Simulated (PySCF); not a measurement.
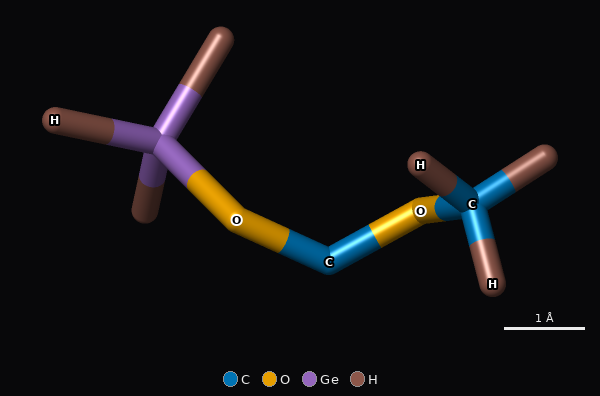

*The input geometry (stick view, seen at a tilt). Sticks mark near contacts.*

Bond lengths as drawn: C–H 1.10 Å, C–O 1.33 to 1.42 Å, Ge–H 1.53 to 1.54 Å and Ge–O 1.83 Å.

C$_{2}$H$_{6}$GeO$_{2}$: EPR calculation

The run: EPR calculation of C$_{2}$H$_{6}$GeO$_{2}$, multiplicity 3. Method and program: UKS B3LYP, IGLO-III on C O, def2-TZVP-core on Ge, pcH-1 on H, non-relativistic, mean-field spin-orbit, GIAO (PySCF 2.14.0).

The input:
```
{"job": {"kind": "epr"}, "charge": 0, "multiplicity": 3}
C     -0.165487    -0.149328    -0.998247
O      0.686901     0.745192    -0.508057
Ge     2.307456     0.197275     0.144417
O     -1.031042    -0.848202    -0.266540
C     -2.230868    -0.175571     0.104977
H      2.987519    -0.640587    -0.947895
H      3.048892     1.506622     0.439883
H      2.057146    -0.625789     1.418520
H     -2.807213    -0.869231     0.731092
H     -2.001468     0.737034     0.678594
H     -2.819229     0.094106    -0.786183
```

The first line tells a small driver script what to run in PySCF; the rest is the geometry in Å.

Machine: 1 CPU thread, shared host.

Launch command:
```bash
OMP_NUM_THREADS=1 python <driver script> task.json out
```

The program's output:
```
UKS, coarse grid
  cycle   1  E = -2307.12512019  |g| = 1.43e+00
  cycle   2  E = -2306.82031762  |g| = 1.34e+00
  cycle   3  E = -2307.18125951  |g| = 5.85e-01
  cycle   4  E = -2307.28296788  |g| = 1.74e-01
  cycle   5  E = -2307.28924280  |g| = 5.00e-02
  cycle   6  E = -2307.28993872  |g| = 2.55e-02
  cycle   7  E = -2307.29013622  |g| = 2.49e-03
  cycle   8  E = -2307.29013863  |g| = 9.59e-04
UKS, final grid
  cycle   1  E = -2307.29011951  |g| = 9.80e-04
  cycle   2  E = -2307.29011921  |g| = 1.34e-03
  cycle   3  E = -2307.29012005  |g| = 1.82e-04
  cycle   4  E = -2307.29012006  |g| = 9.97e-05
  cycle   5  E = -2307.29012007  |g| = 5.01e-05
  cycle   6  E = -2307.29012007  |g| = 1.39e-05
E = -2307.29012007 Eh   <S^2> = 2.0054 (exact 2.0000)
g shifts (ppm)      1          2          3
  rmc          -213       -213       -213
  gc             36        -10          6
  oz_so        -795        538       1273
  total        -972        315       1066
hyperfine (MHz)  atom isotope    a_iso     a_fc   dipolar eigenvalues
    0   13C     431.76     431.94    -66.31      1.18     65.13
    1   17O     -71.80     -71.89    -24.35      5.35     19.00
    2  73Ge     -31.50     -31.74     -3.85      1.78      2.07
    3   17O     -73.90     -73.92    -26.77      9.62     17.16
    4   13C      48.54      48.55     -3.94     -3.48      7.41
    5    1H      -1.94      -1.95     -2.58     -1.89      4.46
    6    1H       5.82       5.82     -1.71     -1.26      2.97
    7    1H       5.57       5.56     -2.03     -1.56      3.59
    8    1H       1.32       1.32     -3.39     -2.13      5.52
    9    1H       2.07       2.07     -4.27     -2.19      6.45
   10    1H       0.95       0.95     -4.66     -2.74      7.41
zero-field splitting (cm-1)  D = -0.4854  E = -0.0620  (spin-spin 0.4829, spin-orbit -0.7744)
```

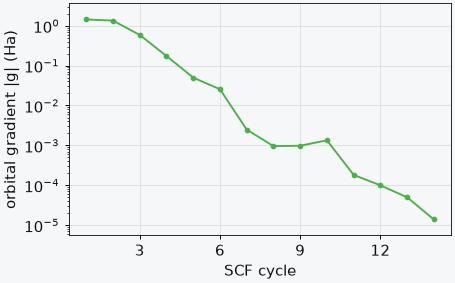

*Convergence of the self-consistent field: orbital gradient |g| against the SCF cycle.*

All cycles printed in the log are drawn one after another.

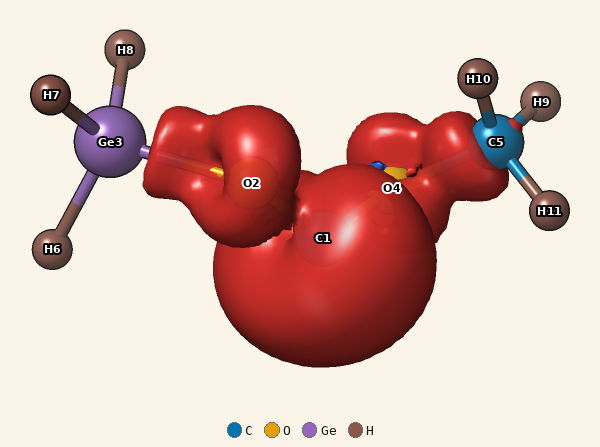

*Isosurfaces of the spin density (α minus β) at +0.03 (red) and −0.03 e/Å³ (blue), seen at a tilt.*

The unpaired spin (2 electrons) lies mostly on C1 (about 1.3), O2 (about 0.3), O4 (about 0.2) and Ge3 (about 0.1), in electrons by Hirshfeld's partition.

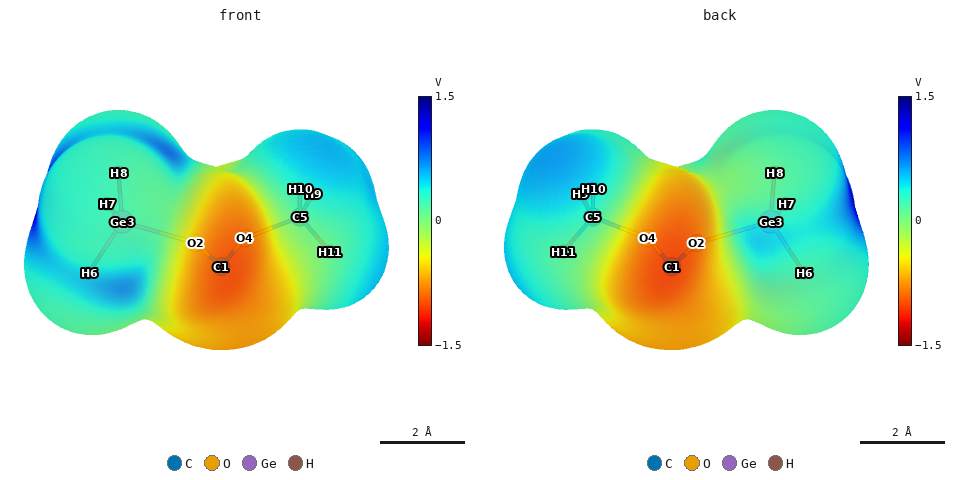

*The molecular electrostatic potential painted on the density surface at 0.001 e/bohr³, seen at a tilt and from behind; red is negative and blue positive.*

Key numbers:

- outcome: converged
- total energy: −2307.290120 hartree
- ⟨S²⟩: 2.005
- isotropic g: 2.0025
- wall time: 3.4 min
- peak memory: 1.2 GiB

Hardware used: one thread of Arm Neoverse V1. The machine was shared with other jobs.
